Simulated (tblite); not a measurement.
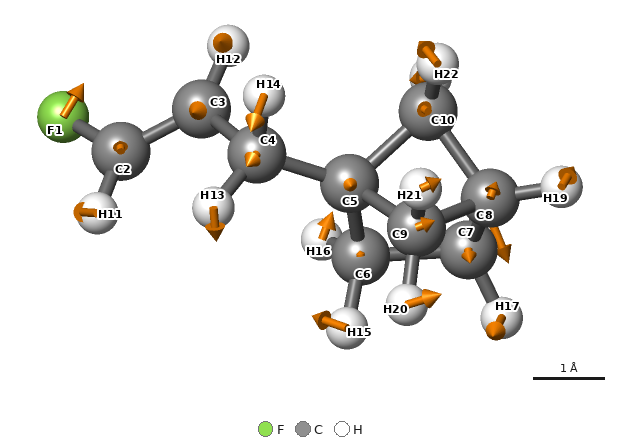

This is a relaxation of C9H13F. The starting structure is drawn; orange arrows show the displacements, magnified 2 times. The two geometries are superimposed by the best rigid fit.

The picture is a ball-and-stick view, seen from a free direction.

Method: GFN2-xTB geometry optimisation, gas phase in tblite 0.8.0. 

### Which element moves most?

Hydrogen: up to 0.50 Å, against 0.29 Å for fluorine.

### What did the optimiser do to the structure, and how much energy did it gain?

An H atom moves most after the best rigid fit: 0.50 Å. By element the largest moves are H 0.50 Å, F 0.29 Å, C 0.18 Å. Near-neighbour distances that change, for instance: C–C 1.451 → 1.518 Å, C–H 1.135 → 1.089 Å, C–F 1.391 → 1.347 Å, C–C 1.502 → 1.529 Å. Bond angles that change, for instance: C–C–C 115.4° → 123.5°, C–C–H 105.2° → 112.6°, C–C–H 116.9° → 109.5°. Groups turn about C–C by about 25°. After 88 geometry steps the energy has fallen by 83.5 kJ/mol. The run took 0.71 s on 1 thread of Arm Neoverse V1 (shared host).
